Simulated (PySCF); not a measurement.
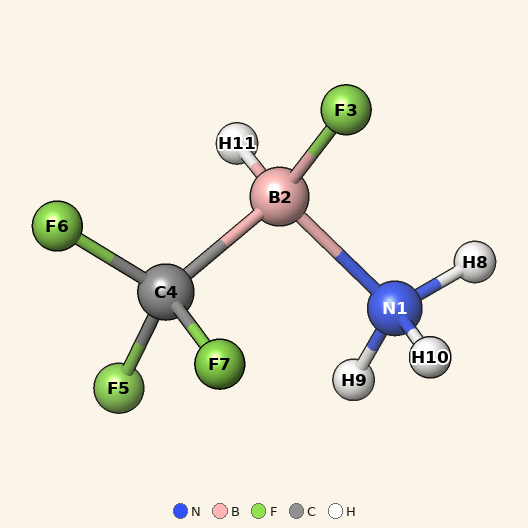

Computed geometry: PBE0-D3(BJ)/def2-SVP optimisation. No frequency run is at hand to confirm it as a minimum. Properties computed with delta-SCF UKS HF, pcX-2 on the ionised atom, pcseg-1 elsewhere, spin-free X2C (PySCF 2.14.0).

Give the core-electron binding energies (to vacuum) of N1 1s, B2 1s, F3 1s, C4 1s, F5 1s.

| atom | level | binding energy (eV) |
| --- | --- | --- |
| N1 | 1s | 408.8 |
| B2 | 1s | 197.3 |
| F3 | 1s | 691.1 |
| C4 | 1s | 297.6 |
| F5 | 1s | 692.7 |

Timing: the PySCF run behind this (11 atoms in its input) took 20 s on one thread of Arm Neoverse V1, with a peak memory of 0.57 GiB. The host was shared with other jobs.
